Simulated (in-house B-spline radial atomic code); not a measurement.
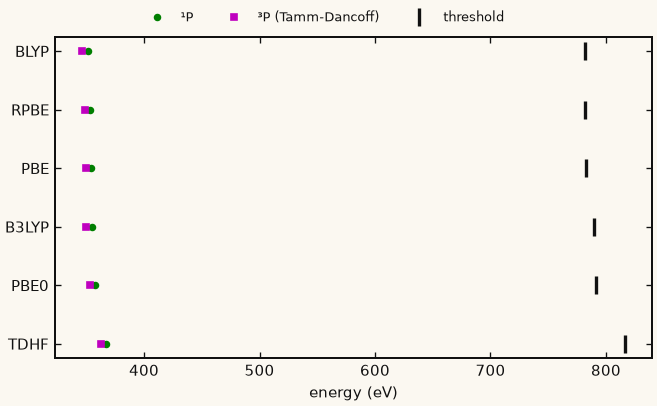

The closed-shell system Pd¹⁸⁺, [Ar] 3d10. All runs are linear response, scalar-relativistic (spin-free X2C), without spin-orbit coupling, computed with an in-house B-spline radial code. The plot shows the lowest ¹P (full response) and ³P (Tamm-Dancoff) excitations, 3d→4p, by B3LYP, BLYP, PBE, PBE0, RPBE and TDHF, with each method's ionisation threshold.

How do the methods compare?

Answer. The ¹P energy runs from 351.2 eV (BLYP) to 367.1 eV (TDHF), the ³P energy from 346.3 eV (BLYP) to 362.4 eV (TDHF). The gap between the two (full singlet less Tamm-Dancoff triplet) is smallest for RPBE (4.14 eV) and largest for BLYP (4.90 eV). The thresholds spread from 782.1 eV to 816.5 eV.

Cost: 6 timed runs behind this took 1.3 to 1.9 s of wall time each (median 1.5 s), on one thread of Arm Neoverse N1. The hosts were shared with other jobs, which can slow a run.
